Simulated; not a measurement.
# Run report: Ge3Si, single-point calculation

The run: single-point calculation of Ge3Si (4 atoms in the cell). Method and program: DFT PBE, scalar-relativistic, plane waves, PAW, no spin polarisation.

The structure was made by swapping elements on the sites of another compound; it need not be a known phase. It belongs to a series of runs on one base structure; here: Cu3Au (L1_2) type (Pm-3m, No. 221). Figures and captions count atoms from 1; the log counts them from 0 in places.

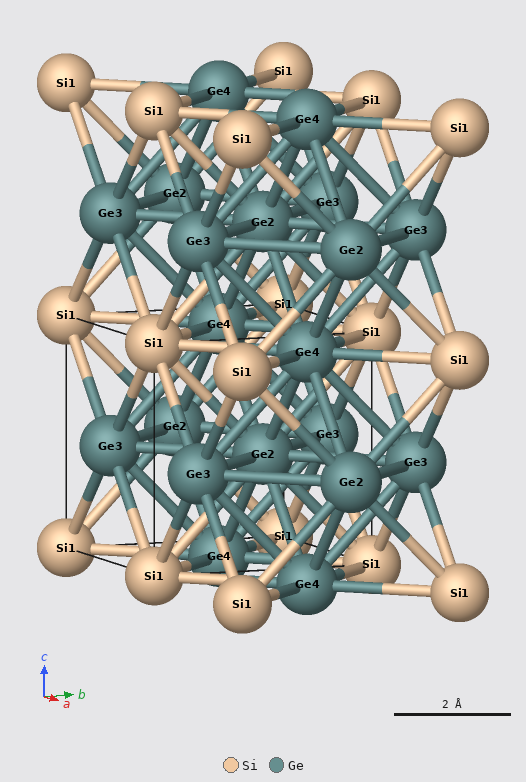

*The structure as given in the input (ball-and-stick view of the cell of the calculation, repeated 2 × 1 × 2, seen slightly off an axis; atoms are numbered from 1 in the order of the input).*

### Input file
```yaml
crystal:
  lattice:
    - [4.0528818138, 0.0, 0.0]
    - [0.0, 4.0528818138, 0.0]
    - [0.0, 0.0, 4.0528818138]
  atoms:
    - { symbol: Si, position: [0.0, 0.0, 0.0] }
    - { symbol: Ge, position: [0.0, 0.5, 0.5] }
    - { symbol: Ge, position: [0.5, 0.0, 0.5] }
    - { symbol: Ge, position: [0.5, 0.5, 0.0] }
basis:
  ecutwfc: 420
kpoints:
  mp_grid: { grid: [4, 4, 4] }
hamiltonian:
  xc: pbe
scf:
  occupations: { method: gaussian, width: 0.1 }
  lower_state_search: "off"
output:
  forces: true
  stress: true
  eigenvalues: true
```

Machine: 1 thread of Intel Xeon @ 2.50GHz (Skylake/Cascade Lake), 192 GiB of memory available, shared host.

Launched with:
```bash
dft run input.yaml --threads 1 --pin off --max-ram 2560MiB --backend cpu --events-out ev --progress --plain --runs-dir out
```

### Output
```
Engine: dft, x86_64-unknown-linux-gnu
Pseudopotentials: kind: paw
Pseudopotential: Si, paw, valence charge 4, recommended cutoff 420 eV (normal), Si.paw
Pseudopotential: Ge, paw, valence charge 14, recommended cutoff 420 eV (normal), Ge.paw
Functional definition: PBE
  parameter kappa = 0.804
  parameter beta = 0.06672455060314922
  exchange = pbe_x(kappa = kappa, mu = beta*pi^2/3)
  correlation = pbe_c(beta = beta)
Crystal: 4 atoms, lattice volume = 66.572 Å³
Basis set: ecut = 420 eV, 1309 PW (Γ), exchange–correlation on 60×60×60 points (8 copies of the dense FFT grid, shifted against one another)
Bands: 28, of which v1, the nominal top of the filled ones, is band 23 counted from 1 (22 counted from 0)
Symmetry: 48 space group operations
Space group: Pm-3m (ITA 221), of the structure as read, at distance tolerance 4.1e-5 Å
k-points: 10 of 64
Non-local potential: Si, projectors of the file, l = 0: 2, l = 1: 2, l = 2: 2
Non-local potential: Ge, projectors of the file, l = 0: 2, l = 1: 2, l = 2: 3, l = 3: 1
PAW form: soft (Blöchl's): semilocal exchange-correlation on the pseudo side does not see the compensation charge
PAW one-centre angular grid: Si, 110 points (default); XC on 64 Gauss nodes
PAW one-centre angular grid: Ge, 590 points (default); XC on 64 Gauss nodes
Initial density: superposition of atomic densities (neutral atoms: chi_scale 0, normalization atom), corrected by the library's trained network
Initial wavefunctions: pseudopotential atomic-orbital guess
Functional: x = pbe(κ = 0.804, μ = 0.2195149727645171), c = pbe(β = 0.06672455060314922)
SCF iter   1: F=—  HF=-13518.894381 eV  |F-HF|=—  |Δ(HF+E_count)|=         —  Δρ=2.65e-3  dr2=3.62e-3  ethr=1.77e-3  ⟨swp⟩=5.9  Hψ=1126  notcnv=0
preconditioner: auto → Kerker (q_TF=auto, 2.565 Å⁻¹)  [metal: Δε(μ)=0.072 eV  Ē_g=20.923 eV  σ=0.100 eV  W_gap=0.36  n_scr=18 (ndim 8)  ℏωp=30.9 eV  f_vac=0.000  D(μ)=1.65/eV (n_scr^D=6)]
SCF iter   2: F=—  HF=-13518.892911 eV  |F-HF|=—  |Δ(HF+E_count)|=   1.47e-3  Δρ=2.02e-3  dr2=1.51e-3  ethr=7.88e-6  ⟨swp⟩=2.0  Hψ=510  notcnv=0
SCF iter   3: F=—  HF=-13518.892742 eV  |F-HF|=—  |Δ(HF+E_count)|=   1.69e-4  Δρ=7.39e-4  dr2=3.24e-4  ethr=3.27e-6  ⟨swp⟩=2.0  Hψ=473  notcnv=0
SCF iter   4: F=—  HF=-13518.892642 eV  |F-HF|=—  |Δ(HF+E_count)|=   1.01e-4  Δρ=2.23e-4  dr2=2.67e-5  ethr=7.04e-7  ⟨swp⟩=2.8  Hψ=483  notcnv=0
SCF iter   5: F=—  HF=-13518.892612 eV  |F-HF|=—  |Δ(HF+E_count)|=   2.99e-5  Δρ=5.73e-5  dr2=9.43e-7  ethr=5.79e-8  ⟨swp⟩=2.0  Hψ=503  notcnv=0
SCF iter   6: F=—  HF=-13518.892609 eV  |F-HF|=—  |Δ(HF+E_count)|=   2.61e-6  Δρ=1.59e-5  dr2=7.64e-8  ethr=2.17e-10  ⟨swp⟩=4.6  Hψ=1152  notcnv=0
SCF iter   7: F=-13518.892609 eV  HF=-13518.892609 eV  |F-HF|=1.34e-8  |Δ(HF+E_count)|=   8.89e-8  Δρ=3.62e-6  dr2=4.87e-9  ethr=1.66e-10  ⟨swp⟩=3.3  Hψ=794  notcnv=0
the search or the solves at the SCF's close seem to have found levels that the self-consistency loop had missed (the run counts 1). By its estimate they hold under 1e-12 electrons; where the run keeps them, the occupations were computed again with them
SCF 1 converged in 7 iterations: F = -13518.892609 eV  dr2 = 4.87e-9
  greatest PAW one-centre occupation: 0.998 electrons in one spin orbital (limit 2), on the Ge atom at site 3 (counted from 0), in its partial waves of l = 2
```

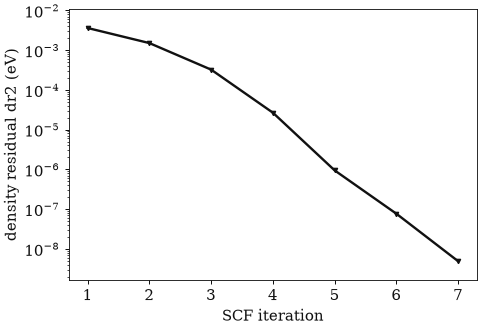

*Convergence of the self-consistent field: density residual dr2 against the SCF iteration.*

The residual falls at every step.

```
SCF converged after 7 iterations
Free energy (F): -13518.892609 eV
Harris-Foulkes:  -13518.892609 eV  (|F-HF|=1.34e-8)
Internal energy: -13518.883881 eV  (E = F + TS)
E sigma→0 (E₀):  -13518.888245 eV
Entropy (-TS):   -0.008728 eV (-2.182 meV/atom)
Fermi energy:    11.987395 eV
--- Per-component energies (eV) ---
  E_band       = -275.457486
  E_kinetic    = 375.443735
  E_local      = -6664.528700  (includes V_loc(G=0)·N_el)
  E_nonlocal   = 1271.941631
  E_hartree    = 2952.325439
  E_xc         = -285.555337
  E_vxc        = -244.886812  (∫ρ·V_xc dr)
  E_paw        = -6559.459837  (= ΣΔE_a)
  E_vpaw       = -918.085324  (= ΣTr[D̂ρ^β])
  E_aug_tail   = 0.000879  (compensation charges beyond the density's cutoff)
  E_ewald      = -4609.051691
  E_smearing   = -0.008728  (= −TS)
  E_closure    = -0.000000  (closes the sum)
  Σ components = -13518.892609   (vs F -13518.892609, Δ=0.00e0)
--- Forces (eV/Å), atoms counted from 1 ---
  atom   1  Si    -0.00000000    -0.00000000    -0.00000000
  atom   2  Ge     0.00000000    -0.00000000     0.00000000
  atom   3  Ge    -0.00000000    -0.00000000     0.00000000
  atom   4  Ge     0.00000000    -0.00000000     0.00000000
  max |Σ_I F_I| component: 3.16e-29 eV/Å
--- Stress (GPa, compression-positive) ---
       11.853157      -0.000000      -0.000000
        0.000000      11.853157       0.000000
        0.000000      -0.000000      11.853157
  P = ⅓ Tr σ = 11.8532 GPa (118.532 kbar)
--- Band table (eV; the first three rows and the last of 10) ---
  k-point 0: bands = ["-12.7417", "-12.7417", "-12.7417", "-12.7312", "-12.6678", "-12.6678", "-12.6138", "-12.6138", "-12.6138", "-12.5881", "-12.5881", "-12.5439", "-12.5306", "-12.5306", "-12.5306", "-1.9688", "6.6185", "6.6185", "7.2224", "7.2224", "7.2224", "7.4955", "14.8401", "14.8401", "14.8401", "15.0703", "15.0703", "15.0703"]
  k-point 1: bands = ["-12.7376", "-12.7135", "-12.7135", "-12.7119", "-12.6650", "-12.6511", "-12.6178", "-12.6154", "-12.6154", "-12.6039", "-12.5878", "-12.5614", "-12.5614", "-12.5580", "-12.5306", "-1.4024", "3.1413", "6.9784", "7.5687", "7.8150", "7.8150", "11.8810", "12.3308", "12.3308", "12.7663", "12.8954", "15.5239", "15.5239"]
  k-point 2: bands = ["-12.7332", "-12.6846", "-12.6591", "-12.6538", "-12.6538", "-12.6352", "-12.6352", "-12.6308", "-12.6254", "-12.6221", "-12.6057", "-12.6057", "-12.5889", "-12.5796", "-12.5306", "0.1344", "0.4865", "7.4875", "8.0856", "9.4949", "9.4949", "9.6247", "9.6247", "11.2410", "11.4562", "16.7585", "17.1182", "17.2020"]
  k-point 9: bands = ["-12.6930", "-12.6930", "-12.6930", "-12.6888", "-12.6784", "-12.6784", "-12.6784", "-12.6039", "-12.6039", "-12.6039", "-12.5960", "-12.5960", "-12.5436", "-12.5436", "-12.5436", "3.8911", "3.8911", "3.8911", "4.9795", "5.7331", "5.8190", "5.8190", "5.8190", "19.5249", "19.5249", "19.5249", "19.9478", "19.9478"]
```

### Summary

```json
{"quantity": "outcome", "value": "converged"}
{"quantity": "space group (tolerance 0.01 Å)", "value": "Pm-3m (221)"}
{"quantity": "electrons treated", "value": "46"}
{"quantity": "free energy", "value": "−13518.8926 eV"}
{"quantity": "Fermi energy", "value": "11.987 eV"}
{"quantity": "gap on the k-point mesh", "value": "none (metallic)"}
{"quantity": "pressure", "value": "11.85 GPa"}
{"quantity": "largest force (length of the vector)", "value": "under 0.001 eV/Å"}
{"quantity": "wall time", "value": "2.9 s"}
{"quantity": "peak memory", "value": "0.37 GiB"}
```

### Notes

The cell is under a pressure of 11.9 GPa at this level, so it is not at its equilibrium volume.
